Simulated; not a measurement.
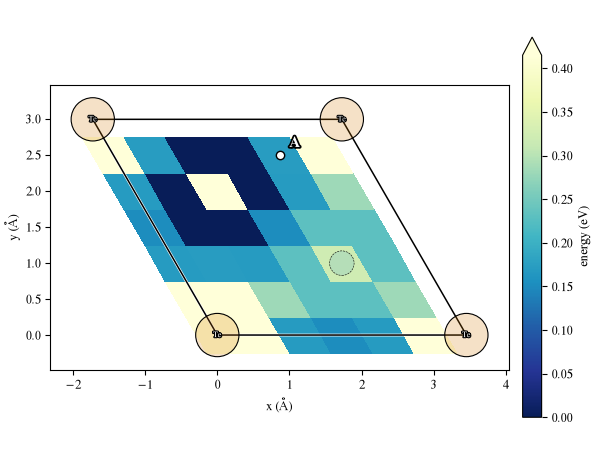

F on a two-dimensional sheet of Te₂W of the 1T type (3 atoms of substrate and one adsorbate in a 1 × 1 cell). F is moved over the surface cell; relaxed at each place: the height of the adsorbate's atoms; substrate rigid; the origin of the map has the adsorbate above Te2. Places are given modulo a cell vector. The map is drawn in real space over the plane of the surface. The scan uses a 6 × 6 grid; 10 points were computed and 26 follow by symmetry. All energies are given in eV relative to the lowest grid point. At some places the adsorbate sinks to or below the level of the top layer. With one adsorbate in each 1 × 1 cell, its nearest image is 3.5 Å away, so neighbouring adsorbates interact. All numbers below come from DFT PBE+D3(BJ), scalar-relativistic, plane waves, PAW. Settings: cutoff 420 eV, k-mesh 9×9×1, gaussian smearing 0.1 eV, spin-polarised.

The picture shows one coloured cell a grid point, labelled circles for the atoms of the top layer and small ones for the second layer, the outline of one cell of the plane, one colour for all values above the top of the scale, the point A.

Which way does the force act at A, and how strong is it?

A, at (4/6, 5/6) of the cell vectors, is not a stationary point. The computed force is 0.6 eV/Å in the plane, pointing down and left in the picture (components −0.52 and −0.30 eV/Å).

PAW datasets: the set soft_1.

The run behind this (4 atoms in its input) took 11 min (wall time) on 2 threads of Arm Neoverse V2. Launch command: `dft run input.yaml --threads 2 --pin off --max-ram 6144MiB --backend cpu --events-out ev --progress --plain --runs-dir out`. The host was shared, and the program was a development build.
